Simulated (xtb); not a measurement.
# Run report: AlH2O, property calculation

- system: AlH2O, multiplicity 2
- method: GFN2-xTB (xtb 6.7.1 later snapshot)

The geometry comes from this level: GFN2-xTB.

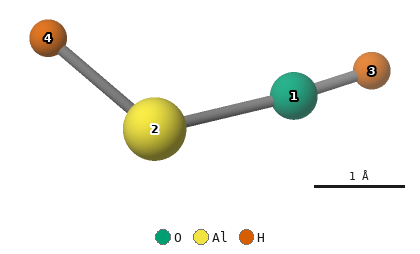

**Figure 1.** The structure as given in the input (ball-and-stick view, seen at a tilt; atoms are numbered from 1 in the order of the input). Sticks mark near contacts.

**Input (geom.xyz)**
```
4
AlH2O
O      0.228190    -0.699360     0.460150
Al     0.213420     0.901150     0.074930
H      0.188420    -1.634770     0.621700
H     -0.630030     1.432980    -1.156780
```

Run on 1 thread of Arm Neoverse V2, 24 GiB of memory available, shared host.

Launched with:
```bash
xtb geom.xyz --etemp 15000 -c 0 -u 1 --fod > run.log
```

**Output**
```
* xtb version 6.7.1
   ID    Z sym.   atoms
    1    8 O      1
    2   13 Al     2
    3    1 H      3, 4

           -------------------------------------------------
          |                Calculation Setup                |
           -------------------------------------------------

          program call               : xtb geom.xyz --etemp 15000 -c 0 -u 1 --fod
          coordinate file            : geom.xyz
          omp threads                :                     1

           -------------------------------------------------
          |                 G F N 2 - x T B                 |
           -------------------------------------------------

      * Hamiltonian:
        H0-scaling (s, p, d)           1.850000    2.230000    2.230000
        zeta-weighting                 0.500000
      * Dispersion:
        s8                             2.700000
        a1                             0.520000
        a2                             5.000000
        s9                             5.000000
      * Repulsion:
        kExp                           1.500000    1.000000
        rExp                           1.000000
      * Coulomb:
        alpha                          2.000000
        third order                    shell-resolved
        anisotropic                    true
        a3                             3.000000
        a5                             4.000000
        cn-shift                       1.200000
        cn-exp                         4.000000
        max-rad                        5.000000

          ...................................................
          :                      SETUP                      :
          :.................................................:
          :  # basis functions                  16          :
          :  # atomic orbitals                  15          :
          :  # shells                            7          :
          :  # electrons                        11          :
          :  max. iterations                   250          :
          :  Hamiltonian                  GFN2-xTB          :
          :  restarted?                      false          :
          :  GBSA solvation                  false          :
          :  PC potential                    false          :
          :  electronic temp.        15000.0000000     K    :
          :  accuracy                    1.0000000          :
          :  -> integral cutoff          0.2500000E+02      :
          :  -> integral neglect         0.1000000E-07      :
          :  -> SCF convergence          0.1000000E-05 Eh   :
          :  -> wf. convergence          0.1000000E-03 e    :
          :  Broyden damping             0.4000000          :
          :  net charge                          0          :
          :  unpaired electrons                  1          :
          ...................................................

 iter      E             dE          RMSdq      gap      omega  full diag
   1     -6.2150904 -0.621509E+01  0.120E+01    2.06       0.0  T
   2     -6.2589755 -0.438851E-01  0.607E+00    2.68       1.0  T
   3     -6.2698228 -0.108474E-01  0.295E+00    3.06       1.0  T
   4     -6.2716078 -0.178499E-02  0.145E+00    3.22       1.0  T
   5     -6.2717048 -0.969814E-04  0.546E-01    3.24       1.0  T
   6     -6.2718091 -0.104267E-03  0.104E-01    3.25       1.0  T
   7     -6.2718127 -0.359829E-05  0.406E-02    3.24       1.2  T
   8     -6.2718128 -0.770881E-07  0.168E-02    3.24       3.0  T
   9     -6.2718129 -0.945012E-07  0.561E-03    3.24       8.9  T
  10     -6.2718129 -0.496158E-07  0.273E-03    3.24      18.3  T
  11     -6.2718129 -0.792797E-08  0.375E-04    3.24     133.5  T
  12     -6.2718129 -0.159532E-09  0.720E-05    3.24     694.8  T

   *** convergence criteria satisfied after 12 iterations ***

         #    Occupation            Energy/Eh            Energy/eV
      -------------------------------------------------------------
         1        1.9990           -0.6816078             -18.5475
         2        1.9915           -0.5789524             -15.7541
         3        1.9364           -0.4811608             -13.0931
         4        1.9364           -0.4811572             -13.0930
         5        1.8348           -0.4316578             -11.7460
         6        0.8986           -0.2856420              -7.7727 (HOMO)
         7        0.1714           -0.1665440              -4.5319 (LUMO)
         8        0.0892           -0.1321265              -3.5953
         9        0.0803           -0.1267515              -3.4491
        10        0.0516           -0.1046229              -2.8469
        11        0.0067           -0.0055638              -0.1514
       ...           ...                  ...                  ...
        15                          0.9308459              25.3296
      -------------------------------------------------------------
                  HL-Gap            0.1190980 Eh            3.2408 eV
             Fermi-level           -0.2980904 Eh           -8.1115 eV

 SCC (total)                   0 d,  0 h,  0 min,  0.001 sec
 SCC setup                      ...        0 min,  0.000 sec (  2.904%)
 Dispersion                     ...        0 min,  0.000 sec (  1.041%)
 classical contributions        ...        0 min,  0.000 sec (  0.226%)
 integral evaluation            ...        0 min,  0.000 sec ( 12.021%)
 iterations                     ...        0 min,  0.001 sec ( 66.646%)
 molecular gradient             ...        0 min,  0.000 sec ( 14.011%)
 printout                       ...        0 min,  0.000 sec (  2.553%)

         :::::::::::::::::::::::::::::::::::::::::::::::::::::
         ::                     SUMMARY                     ::
         :::::::::::::::::::::::::::::::::::::::::::::::::::::
         :: total energy              -6.231326836205 Eh    ::
         :: gradient norm              0.029567802692 Eh/a0 ::
         :: HOMO-LUMO gap              3.240820661174 eV    ::
         ::.................................................::
         :: SCC energy                -6.271812917297 Eh    ::
         :: -> isotropic ES            0.036795685258 Eh    ::
         :: -> anisotropic ES          0.001828448717 Eh    ::
         :: -> anisotropic XC         -0.000976437546 Eh    ::
         :: -> dispersion             -0.000989565444 Eh    ::
         :: repulsion energy           0.040486081091 Eh    ::
         :: add. restraining           0.000000000000 Eh    ::
         :: total charge              -0.000000000000 e     ::
         :::::::::::::::::::::::::::::::::::::::::::::::::::::

           -------------------------------------------------
          |                Property Printout                |
           -------------------------------------------------

    * Orbital Energies and Occupations

         #    Occupation            Energy/Eh            Energy/eV
      -------------------------------------------------------------
         1        1.9990           -0.6816078             -18.5475
         2        1.9915           -0.5789524             -15.7541
         3        1.9364           -0.4811608             -13.0931
         4        1.9364           -0.4811572             -13.0930
         5        1.8348           -0.4316578             -11.7460
         6        0.8986           -0.2856420              -7.7727 (HOMO)
         7        0.1714           -0.1665440              -4.5319 (LUMO)
         8        0.0892           -0.1321265              -3.5953
         9        0.0803           -0.1267515              -3.4491
        10        0.0516           -0.1046229              -2.8469
        11        0.0067           -0.0055638              -0.1514
        12        0.0037            0.0226120               0.6153
        13        0.0004            0.1304586               3.5500
        14                          0.6693467              18.2138
        15                          0.9308459              25.3296
      -------------------------------------------------------------
                  HL-Gap            0.1190980 Eh            3.2408 eV
             Fermi-level           -0.2980904 Eh           -8.1115 eV

     #   Z          covCN         q      C6AA      α(0)
     1   8          1.541    -0.423    21.386     6.239
     2  13          1.607     0.218   199.226    34.628
     3   1          0.806     0.303     0.713     1.326
     4   1          0.872    -0.097     5.485     3.667

 Mol. C6AA /au·bohr⁶  :        453.696180
 Mol. C8AA /au·bohr⁸  :      27808.365085
 Mol. α(0) /au        :         45.860816

NFOD :     1.2372

 Loewdin FODpop      n(s)   n(p)   n(d)
     1      0.1352   0.011  0.125  0.000
     2      0.9349   0.243  0.396  0.296
     3      0.0152   0.015  0.000  0.000
     4      0.1518   0.152  0.000  0.000

Wiberg/Mayer (AO) data.
largest (>0.10) Wiberg bond orders for each atom

 ---------------------------------------------------------------------------
     #   Z sym  total        # sym  WBO       # sym  WBO       # sym  WBO
 ---------------------------------------------------------------------------
     1   8      2.107 --     2      1.241     3      0.857
     2  13      1.945 --     1      1.241     4      0.679
     3   1      0.883 --     1      0.857
     4   1      0.690 --     2      0.679
 ---------------------------------------------------------------------------

Topologies differ in total number of bonds
Writing topology from bond orders to xtbtopo.mol

molecular dipole:
                 x           y           z       tot (Debye)
 q only:        0.128      -0.267       0.230
   full:        0.108      -0.456       0.246       1.344
molecular quadrupole (traceless):
                xx          xy          yy          xz          yz          zz
 q only:       -0.996       0.556       2.320      -0.408       0.023      -1.324
  q+dip:       -1.507       0.244       2.926      -0.050      -0.693      -1.419
   full:       -1.175       0.638       3.077      -1.094       0.032      -1.902

 cube_pthr     :   0.050
 cube_step     :   0.400
 cube_boundoffset     :   3.000
 non-zero P (%):  16.912   nmat:      23
 Grid Boundaries (x y z) :
   3.4312166043771382        5.7079397420585991        4.1748427316765282
  -4.1905841502946162       -6.0892675767457574       -5.1859973864384328
 Total # of points       14400
 writing fod.cub
 N    (numint) :  0.948
cpu  time for cube

           -------------------------------------------------
          | TOTAL ENERGY               -6.231326836205 Eh   |
          | GRADIENT NORM               0.029567802692 Eh/α |
          | HOMO-LUMO GAP               3.240820661174 eV   |
           -------------------------------------------------

------------------------------------------------------------------------
------------------------------------------------------------------------
 total:
 *  cpu-time:     0 d,  0 h,  0 min,  0.037 sec
 * ratio c/w:     1.000 speedup
 SCF:
 *  cpu-time:     0 d,  0 h,  0 min,  0.001 sec
 * ratio c/w:     1.000 speedup
```

**Standard error**
```
normal termination of xtb
```

**Summary**

```tsv
quantity	value
outcome	converged
electrons treated	11
total energy	−6.231327 hartree
dispersion energy	−0.000990 hartree
basis functions	16
dipole moment	1.35 D
peak memory	0.078 GiB
```

Settings chosen away from the usual ones: method = gfn2-xtb; task = fod; x = {"etemp": 15000}.
